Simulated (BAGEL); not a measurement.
# CH7BNP (SMILES CB(N)P) at HF/STO-3G (density fitting with cc-pvqz-jkfit)

What is the vertical singlet–triplet gap of CH7BNP at HF/STO-3G (density fitting with cc-pvqz-jkfit)? 

The results are computed with BAGEL 1.2.2.

2 further runs of the same task are left out: 2 set aside as unsound or not needed.

### Step 1. The structure to begin with

CH7BNP has 11 atoms, charge 0, and is taken as a singlet. As SMILES, `CB(N)P`. Geometry: relaxed at PBE0-D4/def2-TZVP. This is one conformer, not always the lowest.

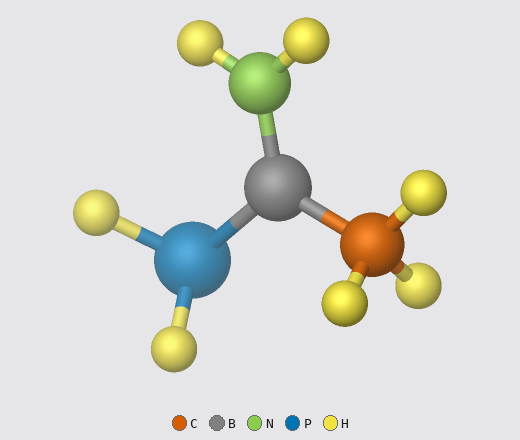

Viewed from a chosen angle; carbon orange, boron grey, nitrogen green, phosphorus blue, hydrogen yellow.

### Step 2. A single-point energy at HF/STO-3G (density fitting with cc-pvqz-jkfit)

Input file input.json:

```json
{ "bagel" : [

{
  "title" : "molecule",
  "basis" : "sto-3g",
  "df_basis" : "cc-pvqz-jkfit",
  "angstrom" : "true",
  "geometry" : [
    { "atom" : "C", "xyz" : [      -1.093200,       0.922600,      -0.128000 ] },
    { "atom" : "B", "xyz" : [       0.002900,      -0.179800,       0.111900 ] },
    { "atom" : "N", "xyz" : [       0.427100,      -0.495900,       1.401400 ] },
    { "atom" : "P", "xyz" : [       0.670900,      -1.204900,      -1.389100 ] },
    { "atom" : "H", "xyz" : [      -1.903500,       0.553200,      -0.763700 ] },
    { "atom" : "H", "xyz" : [      -1.537000,       1.299300,       0.798300 ] },
    { "atom" : "H", "xyz" : [      -0.659600,       1.776600,      -0.659200 ] },
    { "atom" : "H", "xyz" : [       1.134100,      -1.179200,       1.611000 ] },
    { "atom" : "H", "xyz" : [       0.043300,      -0.049800,       2.218400 ] },
    { "atom" : "H", "xyz" : [       2.007200,      -1.393300,      -0.948800 ] },
    { "atom" : "H", "xyz" : [       0.973300,      -0.105700,      -2.231400 ] }
  ]
},

{ "title" : "hf", "charge" : 0 },

{ "title" : "print", "file" : "orbitals.molden", "orbitals" : "true" }

]}
```

The run is started by

```bash
BAGEL_NUM_THREADS=1 BAGEL input.json > input.out
```

What it wrote:

```text
* using 1 threads per process

  ===============================================================
  ===============================================================

  *** Geometry ***

  { "atom" : "C", "xyz" : [     -2.065849,      1.743461,     -0.241885 ] },
  { "atom" : "B", "xyz" : [      0.005480,     -0.339773,      0.211460 ] },
  { "atom" : "N", "xyz" : [      0.807102,     -0.937115,      2.648262 ] },
  { "atom" : "P", "xyz" : [      1.267817,     -2.276931,     -2.625019 ] },
  { "atom" : "H", "xyz" : [     -3.597094,      1.045396,     -1.443184 ] },
  { "atom" : "H", "xyz" : [     -2.904509,      2.455321,      1.508568 ] },
  { "atom" : "H", "xyz" : [     -1.246463,      3.357287,     -1.245707 ] },
  { "atom" : "H", "xyz" : [      2.143138,     -2.228365,      3.044349 ] },
  { "atom" : "H", "xyz" : [      0.081825,     -0.094108,      4.192168 ] },
  { "atom" : "H", "xyz" : [      3.793058,     -2.632955,     -1.792972 ] },
  { "atom" : "H", "xyz" : [      1.839270,     -0.199744,     -4.216735 ] },

  Number of auxiliary basis functions:      823

  Since a DF basis is specified, we compute 2- and 3-index integrals:
    o Being stored without compression. Storage requirement is 0.006 GB

  Number of basis functions:       31
  Number of electrons      :       40

    * METHOD: MOLECULE                             0.84

  *** RHF ***

  === Nuclear Repulsion ===
   147.8198704586

      * DIIS with orbital gradients will be used.

  === RHF iteration (sto-3g) ===
      0       -456.53205096          0.00883393           0.05
      1       -456.56268983          0.00252358           0.05
      2       -456.56509246          0.00076548           0.05
      3       -456.56535058          0.00008654           0.05
      4       -456.56535498          0.00002589           0.05
      5       -456.56535542          0.00000468           0.05
      6       -456.56535543          0.00000139           0.05
      7       -456.56535543          0.00000032           0.05
      8       -456.56535543          0.00000007           0.05
      9       -456.56535543          0.00000002           0.05
     10       -456.56535543          0.00000001           0.05
    * SCF iteration converged.

    * Permanent dipole moment:
           (   -0.221619,    -0.131791,    -0.687102) a.u.

    * METHOD: HF                                   0.69

    * METHOD: PRINT                                0.00

  ===============================================================
```

It took 1.8 s on 1 thread of Intel Xeon Platinum 8259CL at 2.50GHz (Skylake/Cascade Lake), shared host; peak memory 0.082 GiB.

### Step 3. The triplet at the same level

Input file job.json:

```json
{ "bagel" : [

{
  "title" : "molecule",
  "basis" : "sto-3g",
  "df_basis" : "cc-pvqz-jkfit",
  "angstrom" : true,
  "geometry" : [
    { "atom" : "C", "xyz" : [   -1.093200,    0.922600,   -0.128000 ] },
    { "atom" : "B", "xyz" : [    0.002900,   -0.179800,    0.111900 ] },
    { "atom" : "N", "xyz" : [    0.427100,   -0.495900,    1.401400 ] },
    { "atom" : "P", "xyz" : [    0.670900,   -1.204900,   -1.389100 ] },
    { "atom" : "H", "xyz" : [   -1.903500,    0.553200,   -0.763700 ] },
    { "atom" : "H", "xyz" : [   -1.537000,    1.299300,    0.798300 ] },
    { "atom" : "H", "xyz" : [   -0.659600,    1.776600,   -0.659200 ] },
    { "atom" : "H", "xyz" : [    1.134100,   -1.179200,    1.611000 ] },
    { "atom" : "H", "xyz" : [    0.043300,   -0.049800,    2.218400 ] },
    { "atom" : "H", "xyz" : [    2.007200,   -1.393300,   -0.948800 ] },
    { "atom" : "H", "xyz" : [    0.973300,   -0.105700,   -2.231400 ] }
  ]
},
{
  "title" : "uhf",
  "nopen" : 2
},
{
  "title" : "print",
  "file" : "orbitals.molden",
  "orbitals" : true
}

]}
```

The run is started by

```bash
BAGEL_NUM_THREADS=1 BAGEL job.json > job.out
```

What it wrote:

```text
* using 1 threads per process

  ===============================================================
  ===============================================================

  *** Geometry ***

  { "atom" : "C", "xyz" : [     -2.065849,      1.743461,     -0.241885 ] },
  { "atom" : "B", "xyz" : [      0.005480,     -0.339773,      0.211460 ] },
  { "atom" : "N", "xyz" : [      0.807102,     -0.937115,      2.648262 ] },
  { "atom" : "P", "xyz" : [      1.267817,     -2.276931,     -2.625019 ] },
  { "atom" : "H", "xyz" : [     -3.597094,      1.045396,     -1.443184 ] },
  { "atom" : "H", "xyz" : [     -2.904509,      2.455321,      1.508568 ] },
  { "atom" : "H", "xyz" : [     -1.246463,      3.357287,     -1.245707 ] },
  { "atom" : "H", "xyz" : [      2.143138,     -2.228365,      3.044349 ] },
  { "atom" : "H", "xyz" : [      0.081825,     -0.094108,      4.192168 ] },
  { "atom" : "H", "xyz" : [      3.793058,     -2.632955,     -1.792972 ] },
  { "atom" : "H", "xyz" : [      1.839270,     -0.199744,     -4.216735 ] },

  Number of auxiliary basis functions:      823

  Since a DF basis is specified, we compute 2- and 3-index integrals:
    o Being stored without compression. Storage requirement is 0.006 GB

  Number of basis functions:       31
  Number of electrons      :       40

    * METHOD: MOLECULE                             0.94

  *** Open-shell HF ***

  === Nuclear Repulsion ===
   147.8198704586

      * DIIS with orbital gradients will be used.

  === UHF iteration (sto-3g) ===
      0       -456.24219042          0.02445511           0.10
      1       -456.31005622          0.00589702           0.10
      2       -456.31751508          0.00252035           0.10
      3       -456.31921606          0.00126851           0.10
      4       -456.32012251          0.00049871           0.10
      5       -456.32033677          0.00021647           0.10
      6       -456.32039122          0.00010442           0.10
      7       -456.32040400          0.00005070           0.12
      8       -456.32040710          0.00002272           0.10
      9       -456.32040760          0.00000895           0.10
     10       -456.32040767          0.00000490           0.09
     11       -456.32040770          0.00000232           0.10
     12       -456.32040771          0.00000093           0.09
     13       -456.32040771          0.00000051           0.09
     14       -456.32040771          0.00000027           0.10
     15       -456.32040771          0.00000015           0.09
     16       -456.32040771          0.00000009           0.10
     17       -456.32040771          0.00000004           0.10
     18       -456.32040771          0.00000002           0.10
     19       -456.32040771          0.00000001           0.10
    * SCF iteration converged.

    * S^2 (UHF) is 2.0119

    * Permanent dipole moment:
           (   -0.879413,     1.171811,     1.264636) a.u.

    * METHOD: UHF                                  2.10

    * METHOD: PRINT                                0.00

  ===============================================================
```

Wall time 3.3 s (1 thread of Intel Xeon Platinum 8259CL at 2.50GHz (Skylake/Cascade Lake), shared host); peak memory 0.083 GiB.

### Step 4. Outcome

Level: HF/STO-3G (density fitting with cc-pvqz-jkfit).

```
                                        quantity          value
                           singlet: total energy  -456.56536 Eh
                          singlet: dipole moment         1.87 D
                            singlet: HOMO energy       -6.90 eV
                            singlet: LUMO energy        8.98 eV
                          singlet: HOMO–LUMO gap       15.87 eV
                           triplet: total energy  -456.32041 Eh
                          triplet: dipole moment         4.92 D
                                   triplet: ⟨S²⟩          2.012
vertical energy of the triplet above the singlet       6.665 eV
```

**Reading.** At this shape the triplet lies 6.67 eV (154 kcal/mol) above the singlet. In a minimal basis such a difference can be off by several eV, whatever the method.
